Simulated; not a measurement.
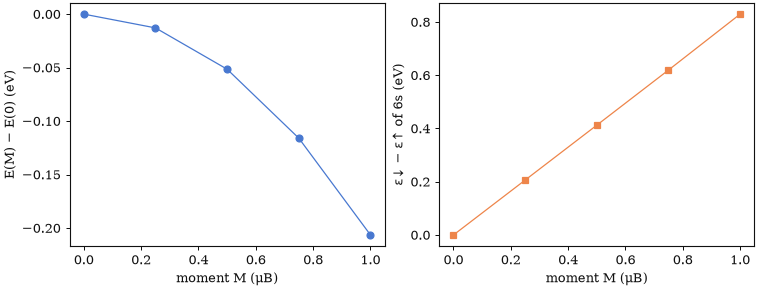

For Hg⁺ in [Xe] 4f14 5d10 6s1, the spin moment of the 6s shell is fixed at a series of values. Method: scalar-relativistic Kohn-Sham, PBE, spin-polarised, spherical densities, finite nucleus; computed with the in-house radial solver. The plot shows the energy and the exchange splitting.

Describe both curves.

Answer. The energy falls with the moment, to −0.206 eV at M = 1 μB, the largest moment run; with one electron or hole in the shell the exact energy would hardly depend on M, so most of the fall is the functional's fractional-spin error. A fit E = −I M²/4 gives an exchange integral I of about 0.83 eV, and the exchange splitting grows nearly in proportion to M, to 0.830 eV (0.83 eV per μB).

Run times: 5 timed runs behind this needed 0.35 to 0.39 s of wall time each (median 0.36 s), on one thread (processor not recorded).
